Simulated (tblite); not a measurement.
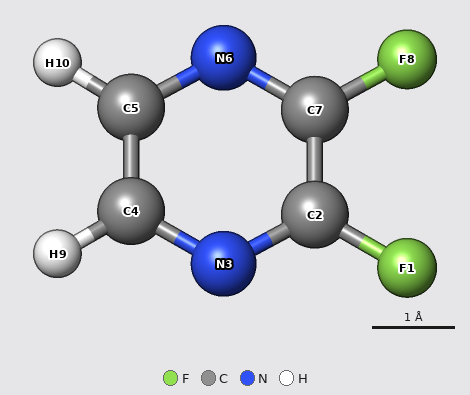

The structure as given in the input (ball-and-stick view, seen at a tilt; atoms are numbered from 1 in the order of the input).

# C4H2F2N2: molecular dynamics (part 1 of 2)

System: C4H2F2N2 (2,3-difluoropyrazine).
Method: GFN2-xTB Langevin dynamics, gas phase (tblite 0.8.0).

### Input
```
{"job": {"kind": "md", "xc": "GFN2-xTB", "basis": "xTB", "temperature": 400, "steps": 2000, "every": 50}, "charge": 0, "multiplicity": 1}
F      2.317978    -1.218649     0.015270
C      1.134078    -0.615125     0.006278
N      0.068838    -1.377174     0.015963
C     -1.117988    -0.781270     0.007859
C     -1.225439     0.599278    -0.010637
N     -0.145340     1.371739    -0.021830
C      1.025157     0.783986    -0.012895
F      2.101137     1.563786    -0.023037
H     -1.975672    -1.436721     0.017769
H     -2.173867     1.114804    -0.017268
```

The first line tells a small driver script what to run in tblite; the rest is the geometry in Å.

Run on 1 CPU thread, shared host.

Command:
```bash
OMP_NUM_THREADS=1 python <driver script> task.json out
```

### What the program printed
```
t/fs     T/K      E/eV
    0.0   339.0   -676.73688
   25.0   297.1   -676.44250
   50.0   359.5   -676.44769
   75.0   222.9   -676.18376
  100.0   433.0   -676.38387
  125.0   322.0   -676.21620
  150.0   322.4   -676.29400
  175.0   388.7   -676.25683
  200.0   397.8   -676.24878
  225.0   501.8   -676.16393
  250.0   591.2   -676.34619
  275.0   484.5   -676.14194
  300.0   392.2   -675.98274
  325.0   484.5   -676.09673
  350.0   556.4   -675.93456
  375.0   511.0   -675.91681
  400.0   531.6   -676.08631
  425.0   597.8   -676.23055
  450.0   392.4   -676.10585
  475.0   618.1   -676.23696
  500.0   570.2   -676.10758
  525.0   541.7   -676.21945
  550.0   392.6   -676.01253
  575.0   533.1   -676.20601
  600.0   258.7   -676.13510
  625.0   582.8   -676.38538
  650.0   328.1   -676.25757
  675.0   409.4   -676.38956
  700.0   429.7   -676.39313
  725.0   335.5   -676.24750
  750.0   516.7   -676.43568
  775.0   366.6   -676.28222
  800.0   411.0   -676.31794
  825.0   536.7   -676.45064
  850.0   270.9   -676.06911
  875.0   398.9   -676.19183
  900.0   299.6   -676.19055
  925.0   560.3   -676.13981
  950.0   496.4   -676.15696
  975.0   453.1   -676.21945
 1000.0   390.4   -676.23308
```

### Trajectory as extended XYZ (Å, eV, eV/Å), 41 frames, from step=0 to step=40
```
10
Properties=species:S:1:pos:R:3:forces:R:3 step=0 time_fs=0.0 energy=-676.73688 temperature=339.0
F     2.3180   -1.2186    0.0153    0.0017  -0.0019  -0.0002
C     1.1341   -0.6151    0.0063   -0.0005  -0.0017  -0.0010
N     0.0688   -1.3772    0.0160   -0.0048  -0.0003   0.0014
C    -1.1180   -0.7813    0.0079    0.0003   0.0019   0.0048
C    -1.2254    0.5993   -0.0106   -0.0022   0.0001  -0.0035
N    -0.1453    1.3717   -0.0218    0.0013   0.0023   0.0052
C     1.0252    0.7840   -0.0129   -0.0037   0.0020  -0.0026
F     2.1011    1.5638   -0.0230    0.0018   0.0004  -0.0005
H    -1.9757   -1.4367    0.0178    0.0045  -0.0002  -0.0026
H    -2.1739    1.1148   -0.0173    0.0017  -0.0027  -0.0010
10
Properties=species:S:1:pos:R:3:forces:R:3 step=1 time_fs=25.0 energy=-676.44250 temperature=297.1
F     2.3649   -1.1808    0.0179   -1.5561   0.4742  -0.1127
C     1.1204   -0.5984   -0.0377    0.4839  -1.6912   0.0415
N     0.0525   -1.3807    0.0387   -0.1121   0.3572  -0.2149
C    -1.1471   -0.7912    0.0144    1.0827   1.8251   0.7592
C    -1.2489    0.6288    0.0251    0.0616  -1.3057   0.2233
N    -0.1538    1.3682   -0.0093   -0.8762   0.9070  -0.0767
C     0.9877    0.7728   -0.0769    2.0631   0.5466   0.1781
F     2.1425    1.5090   -0.0377   -1.1837  -0.2200  -0.1553
H    -2.0226   -1.3205    0.2825   -0.4027  -0.9118  -0.3104
H    -2.2109    1.1120    0.2024    0.4395   0.0186  -0.3321
10
Properties=species:S:1:pos:R:3:forces:R:3 step=2 time_fs=50.0 energy=-676.44769 temperature=359.5
F     2.2743   -1.2099    0.0108    1.0011  -0.3808  -0.1881
C     1.1095   -0.6038   -0.0208    1.1719  -0.9305   0.1654
N     0.0887   -1.3723   -0.0435   -2.7859  -0.9431   0.6112
C    -1.1240   -0.8030    0.1032    1.0635   1.7824  -1.0661
C    -1.1946    0.6225    0.1010    0.5523  -1.5267   0.0915
N    -0.1017    1.3894    0.0288   -1.8079  -0.4050   0.1019
C     1.0182    0.7469   -0.0096    1.3960   2.6808  -0.2611
F     2.1014    1.5540   -0.1362   -0.1948  -0.5422   0.1615
H    -2.0189   -1.3870   -0.0075    0.1311  -0.2747   0.2539
H    -2.1448    1.0890    0.1191   -0.5272   0.5399   0.1300
10
Properties=species:S:1:pos:R:3:forces:R:3 step=3 time_fs=75.0 energy=-676.18376 temperature=222.9
F     2.2952   -1.3272   -0.0149   -0.4859   0.9356  -0.1454
C     1.1434   -0.6098   -0.0767    0.3713  -0.7760   0.1472
N     0.0840   -1.3592   -0.0299   -2.9849   0.7397  -0.3863
C    -1.1771   -0.7802    0.0002    3.2971   2.0241   0.7017
C    -1.2592    0.6395    0.2248    1.7525  -0.8533   0.4905
N    -0.1104    1.4187    0.1893   -0.7459  -2.6818  -0.5937
C     1.0445    0.7814   -0.0881   -0.4982   2.0267   0.6909
F     2.1320    1.5990   -0.1944   -0.9644  -0.8431   0.0051
H    -2.0125   -1.4164   -0.0025   -0.5929  -0.5790  -0.0743
H    -2.1805    1.0641    0.6735    0.8514   0.0070  -0.8357
10
Properties=species:S:1:pos:R:3:forces:R:3 step=4 time_fs=100.0 energy=-676.38387 temperature=433.0
F     2.2663   -1.2627   -0.1020    0.3085  -0.4864  -0.1769
C     1.0952   -0.6372   -0.0772    0.5225  -0.8506  -0.1396
N     0.0142   -1.3611   -0.0804   -1.7543   1.3781   0.4183
C    -1.1733   -0.6801    0.0622    1.9192   0.0863   0.3357
C    -1.2219    0.7102    0.2763    1.7595  -0.9162  -0.2121
N    -0.0481    1.3866    0.2224   -0.2806  -0.6257  -0.3774
C     1.1104    0.7380   -0.0142   -4.0432   0.7054   0.5995
F     2.1258    1.4790   -0.2099    2.0370   1.1614  -0.1382
H    -1.9722   -1.3610    0.1571   -0.9722  -0.2443  -0.2047
H    -2.1340    1.2694    0.4866    0.5035  -0.2081  -0.1047
10
Properties=species:S:1:pos:R:3:forces:R:3 step=5 time_fs=125.0 energy=-676.21620 temperature=322.0
F     2.2434   -1.2668   -0.2182   -0.8551   0.1095   0.0928
C     1.0476   -0.6163   -0.0586    1.6598  -0.6115  -0.1603
N    -0.0388   -1.3786   -0.0579    0.9582   0.9882   0.1933
C    -1.1570   -0.7258    0.1607   -1.7539   0.0925  -1.5558
C    -1.1676    0.6772    0.2904   -0.6294  -0.2779  -0.2107
N    -0.0853    1.4102    0.1708    1.7464  -0.2233   0.0258
C     1.1352    0.7877   -0.0026   -4.6663  -1.2518   0.6006
F     2.1958    1.4833   -0.1413    1.2282   0.8512  -0.1752
H    -2.1258   -1.2442   -0.1600    1.3867   0.4324   1.1272
H    -2.1475    1.1860    0.3888    0.9253  -0.1094   0.0622
10
Properties=species:S:1:pos:R:3:forces:R:3 step=6 time_fs=150.0 energy=-676.29400 temperature=322.4
F     2.2186   -1.3452   -0.3158   -0.4356   0.3325   0.1548
C     1.0984   -0.6354   -0.0900    0.0080   0.9898  -0.4766
N    -0.0316   -1.3030   -0.0095    1.2818  -1.6167   0.1310
C    -1.1364   -0.6751    0.1729   -0.7284   1.7909   0.2487
C    -1.1578    0.7340    0.2042   -1.4156  -1.9400   0.8930
N    -0.0945    1.4261    0.2127    4.0147   0.8163  -0.7928
C     1.1025    0.7766    0.0072   -3.3639  -1.6765   0.2304
F     2.1807    1.4402   -0.0861    1.8691   1.5595   0.0445
H    -2.0331   -1.1596    0.4506   -0.5786  -0.9415  -0.2781
H    -2.0709    1.2016    0.4698   -0.6515   0.6857  -0.1550
10
Properties=species:S:1:pos:R:3:forces:R:3 step=7 time_fs=175.0 energy=-676.25683 temperature=388.7
F     2.1549   -1.3591   -0.3602    0.2689  -0.1884   0.1392
C     1.0739   -0.6520   -0.0647   -0.1802  -0.2882   0.1718
N    -0.0690   -1.3623    0.0506    1.3420   0.9283  -0.6419
C    -1.1500   -0.6428    0.1126    0.2974   1.2567   1.2048
C    -1.1318    0.7711    0.2636   -1.9705  -2.2701  -1.5453
N    -0.0373    1.4015    0.1651    3.0661   1.6029   0.2040
C     1.1377    0.7353    0.0683   -1.7364   0.1419  -0.2987
F     2.2171    1.5025   -0.0733   -0.1554  -0.4643   0.1618
H    -2.0811   -1.0873    0.2186   -1.3154  -1.2285  -0.0380
H    -2.0961    1.2395    0.0736    0.3835   0.5094   0.6423
10
Properties=species:S:1:pos:R:3:forces:R:3 step=8 time_fs=200.0 energy=-676.24878 temperature=397.8
F     2.1401   -1.3830   -0.3436    1.3111  -0.9087  -0.0880
C     1.1095   -0.6690   -0.0486   -2.2053   1.5002   0.2857
N    -0.0573   -1.3174    0.1243    1.9433  -0.6149  -0.5419
C    -1.1791   -0.6792    0.2205   -1.6434   0.3932  -1.0099
C    -1.1456    0.7341    0.1782   -1.4960   0.4493   0.5309
N    -0.0322    1.4397    0.1463    1.2528  -1.6922  -0.5961
C     1.1306    0.7409   -0.0481   -1.2639   1.0133   0.9118
F     2.2325    1.5294   -0.0828   -0.6705  -0.9085  -0.1678
H    -2.1296   -1.3369    0.0679    1.6317   1.3624   0.7996
H    -2.1012    1.3285    0.2600    1.1403  -0.5941  -0.1243
10
Properties=species:S:1:pos:R:3:forces:R:3 step=9 time_fs=225.0 energy=-676.16393 temperature=501.8
F     2.2499   -1.2911   -0.2937    0.7042  -0.5166  -0.1368
C     1.1155   -0.6920   -0.1119   -1.9779   2.0783   0.8969
N     0.0198   -1.3343    0.2129    0.0064   0.1253  -0.5391
C    -1.1193   -0.6340    0.3332   -0.7347  -1.3536   0.3322
C    -1.2045    0.7546    0.1390    1.2210  -0.6277   0.3956
N    -0.0815    1.4892   -0.0153    0.6156  -2.5564   0.1815
C     1.0163    0.7416   -0.0706   -0.1949  -0.0079  -0.5116
F     2.1528    1.3860   -0.1002    1.0878   0.8485  -0.1550
H    -1.8901   -1.4447    0.6178    0.4956   2.1017  -0.4390
H    -2.0175    1.4171    0.2429   -1.2231  -0.0916  -0.0248
10
Properties=species:S:1:pos:R:3:forces:R:3 step=10 time_fs=250.0 energy=-676.34619 temperature=591.2
F     2.2318   -1.1438   -0.2428    1.1942  -1.5874  -0.0803
C     1.0737   -0.6277    0.0088   -1.7204   0.3169  -0.0300
N    -0.0186   -1.3851    0.2276    1.6711   1.2730   0.0771
C    -1.1582   -0.7204    0.4300    1.7728   0.9989  -0.6624
C    -1.1917    0.6550    0.2095    0.7578  -0.3295  -0.8354
N    -0.1065    1.3716   -0.1219   -0.1533   0.4960   0.4669
C     1.0632    0.7861   -0.1230   -0.7600  -1.0690   0.5747
F     2.2374    1.4158   -0.2269   -0.8435   0.1225  -0.1651
H    -1.9636   -1.3300    0.6774   -1.2474  -0.6007   0.3466
H    -2.0961    1.1864    0.0577   -0.6715   0.3792   0.3079
10
Properties=species:S:1:pos:R:3:forces:R:3 step=11 time_fs=275.0 energy=-676.14194 temperature=484.5
F     2.3189   -1.2558   -0.1059   -1.0382   1.2020   0.0762
C     1.1504   -0.5584   -0.0246   -1.8919  -2.3715   0.3452
N     0.0709   -1.3580    0.2281    2.1792   1.0967  -0.8119
C    -1.0885   -0.7321    0.2979   -0.3007  -1.6988   0.8357
C    -1.1992    0.5891    0.2632   -1.3428   3.7675  -0.3991
N    -0.1760    1.3938   -0.0466   -0.8977   1.1590   0.4245
C     0.9683    0.8526   -0.1862    1.5642  -3.1535   0.4399
F     2.1147    1.4543   -0.3250    0.5669   1.6861  -0.4900
H    -1.9992   -1.2259    0.5551   -0.0922  -1.0762  -0.0081
H    -2.1779    1.1241    0.4696    1.2533  -0.6112  -0.4123
10
Properties=species:S:1:pos:R:3:forces:R:3 step=12 time_fs=300.0 energy=-675.98274 temperature=392.2
F     2.3461   -1.3212   -0.0084   -0.9399   0.4028  -0.2729
C     1.1685   -0.6565   -0.0502   -0.7776  -0.5007   0.5993
N     0.0356   -1.3434    0.1724    1.3973   1.0152   0.0973
C    -1.0981   -0.6584    0.3639   -1.8710  -4.6847   0.1043
C    -1.1698    0.6718    0.2665   -1.4761   1.3679   1.1837
N    -0.0601    1.3048    0.0295   -1.9489   2.7829  -0.0001
C     1.0570    0.7586   -0.1475    0.2031  -3.1377  -0.0446
F     1.9413    1.5969   -0.4936    3.1979   1.4312  -0.7752
H    -2.0142   -1.4149    0.5746    1.8937   1.8729  -0.4944
H    -2.0240    1.3103    0.5482    0.3216  -0.5498  -0.3974
10
Properties=species:S:1:pos:R:3:forces:R:3 step=13 time_fs=325.0 energy=-676.09673 temperature=484.5
F     2.2305   -1.3377   -0.0224    0.7020   0.3551   0.0769
C     1.1136   -0.6241    0.0663    0.8521   0.9800  -1.2015
N     0.0674   -1.3817    0.2280   -0.0543   1.8401  -0.0530
C    -1.1214   -0.7479    0.3408    0.4133  -1.2472   0.9166
C    -1.1400    0.6373    0.3735   -0.2143  -1.5658  -0.2307
N    -0.0868    1.3405    0.0333   -0.2871   2.2029  -0.1067
C     1.0701    0.8576   -0.1778    0.5756  -3.8072   0.3514
F     2.0604    1.6177   -0.6302   -0.2327  -0.4479   0.2974
H    -1.8286   -1.5627    0.5817   -0.4206   1.3244  -0.3595
H    -1.9554    1.2605    0.5719   -1.3340   0.3655   0.3091
10
Properties=species:S:1:pos:R:3:forces:R:3 step=14 time_fs=350.0 energy=-675.93456 temperature=556.4
F     2.2980   -1.2777   -0.0479   -0.9723   0.8772  -0.2815
C     1.1025   -0.6132   -0.0137    1.6629   1.1386   0.1127
N     0.0915   -1.2912    0.3234   -1.8114  -0.5285   0.6648
C    -1.1151   -0.6611    0.4936    3.9803   2.1213  -1.0477
C    -1.1933    0.7066    0.3455   -0.9585  -0.7879  -0.3748
N    -0.1408    1.4165   -0.0064    1.0051   1.2212  -0.5488
C     0.9752    0.8172   -0.2375    1.1291  -2.5704   0.6418
F     2.1147    1.3469   -0.6163    0.0323   1.3752  -0.3351
H    -1.7499   -1.4063    0.4650   -3.9590  -2.6704   0.6123
H    -2.1075    1.2821    0.2940   -0.1084  -0.1763   0.5563
10
Properties=species:S:1:pos:R:3:forces:R:3 step=15 time_fs=375.0 energy=-675.91681 temperature=511.0
F     2.3304   -1.1294   -0.0931   -0.6595  -1.5183   0.4079
C     1.0487   -0.7570    0.0415    1.1453   2.4305  -0.4846
N    -0.0177   -1.3545    0.4549   -0.1306   0.0914  -0.3684
C    -1.1273   -0.5459    0.5003    0.0813  -5.4453   1.2822
C    -1.1051    0.7394    0.2423   -3.0047   3.3542   1.4345
N    -0.0407    1.4132   -0.0974    0.9455  -0.1798  -0.3643
C     1.0005    0.6453   -0.2328    0.0156   1.0979  -0.4626
F     2.0618    1.3375   -0.6178    0.7942  -0.4504  -0.1076
H    -1.9499   -1.2123    0.8677    0.3508   1.2331  -0.4449
H    -1.9537    1.3837    0.6019    0.4622  -0.6131  -0.8921
10
Properties=species:S:1:pos:R:3:forces:R:3 step=16 time_fs=400.0 energy=-676.08631 temperature=531.6
F     2.2350   -1.2829   -0.0549    0.0538   0.2681   0.1106
C     1.1091   -0.5920    0.0889   -0.5020   0.1177  -0.5288
N     0.0591   -1.2934    0.4128   -0.7003   0.0802   0.1187
C    -1.1411   -0.6519    0.5167    0.7775  -4.5289   1.1879
C    -1.1598    0.6418    0.3931    0.0598   4.5566  -2.2678
N    -0.1641    1.4165   -0.1179    2.5885  -1.5022   0.1719
C     1.0259    0.7918   -0.2692   -0.4015   0.3856   0.4999
F     2.1914    1.3883   -0.7049   -2.0515  -0.3582   0.4840
H    -2.0419   -1.2534    0.8172    1.1908   0.4821  -0.3991
H    -2.0566    1.1922    0.2848   -1.0150   0.4991   0.6227
10
Properties=species:S:1:pos:R:3:forces:R:3 step=17 time_fs=425.0 energy=-676.23055 temperature=597.8
F     2.2352   -1.4310    0.0202    0.4803   0.9159  -0.6779
C     1.1842   -0.6033   -0.0343   -1.2253  -0.6998   1.3905
N     0.1132   -1.2605    0.3954    0.1668   0.0900   0.1975
C    -1.0351   -0.6324    0.5739    0.2477  -1.9709   0.2077
C    -1.1881    0.6532    0.2648    1.0999   2.7358  -0.2763
N    -0.1261    1.3818   -0.0670    1.2496  -0.4775  -0.5289
C     1.0710    0.7924   -0.1887   -1.9208  -0.7940  -0.4789
F     1.9857    1.5159   -0.7479    1.3712   0.8958  -0.1381
H    -1.8453   -1.1497    1.0119   -0.5704  -0.9472   0.1354
H    -2.0687    1.2332    0.3112   -0.8992   0.2520   0.1690
10
Properties=species:S:1:pos:R:3:forces:R:3 step=18 time_fs=450.0 energy=-676.10585 temperature=392.4
F     2.3642   -1.2899   -0.0217   -0.8563   0.0145   0.4297
C     1.1753   -0.6803    0.1304   -0.6746   1.2890  -1.0023
N     0.0782   -1.3686    0.5475    1.8029   1.7202  -0.8846
C    -1.0629   -0.7010    0.5893   -0.9445   0.5340  -0.0005
C    -1.1940    0.6697    0.2316    0.3074   0.0873   1.0883
N    -0.1108    1.3345   -0.1655   -0.4209  -1.0876   0.0687
C     1.0660    0.7104   -0.3199   -2.4494  -0.8470   1.3468
F     1.9060    1.6235   -0.7622    1.4989  -0.7895  -0.1961
H    -1.9462   -1.2761    0.9234    0.6600   0.3131  -0.2033
H    -2.0856    1.3336    0.4795    1.0765  -1.2341  -0.6467
10
Properties=species:S:1:pos:R:3:forces:R:3 step=19 time_fs=475.0 energy=-676.23696 temperature=618.1
F     2.3574   -1.0555   -0.0379    0.1083   0.0128   0.0517
C     1.1472   -0.5126    0.0808   -0.2982  -1.2757   0.3293
N     0.1930   -1.3210    0.5095    1.4546   0.1543  -0.4870
C    -1.0101   -0.8387    0.5970   -0.9529   2.4536   0.2341
C    -1.2599    0.5685    0.3458    2.2711  -1.2257  -1.3907
N    -0.2529    1.3535   -0.1850   -0.9027  -0.9990   0.8375
C     0.9501    0.8131   -0.3028   -1.7369  -1.5094   1.0215
F     2.0259    1.3553   -0.7534    0.8817   1.9383  -0.8720
H    -1.6836   -1.5956    0.9609   -0.6521   0.4170  -0.0415
H    -2.2228    1.0316    0.3048   -0.1728   0.0339   0.3170
10
Properties=species:S:1:pos:R:3:forces:R:3 step=20 time_fs=500.0 energy=-676.10758 temperature=570.2
F     2.4395   -0.8770   -0.0272    1.0848  -1.4818  -0.0479
C     1.1793   -0.5813    0.0497   -1.3561   0.4816   0.6551
N     0.2249   -1.3619    0.5130    1.1949  -0.1026   0.2189
C    -0.9662   -0.8187    0.6596   -0.5441   1.0506  -1.1540
C    -1.3227    0.4783    0.2198    5.4091  -1.1393   0.6985
N    -0.2705    1.3125   -0.1280   -1.1918  -1.0395  -0.3604
C     0.9275    0.7588   -0.2384   -1.8164   0.0530  -0.3274
F     1.9434    1.3698   -0.8019    0.1925   1.2514   0.0087
H    -1.6806   -1.4871    1.0618   -0.7072  -0.4584   0.2445
H    -2.2680    0.7951    0.3867   -2.2657   1.3849   0.0641
```

Time and hardware: the tblite run behind this (10 atoms in its input) took 25 s (wall time) on one thread (processor not recorded).
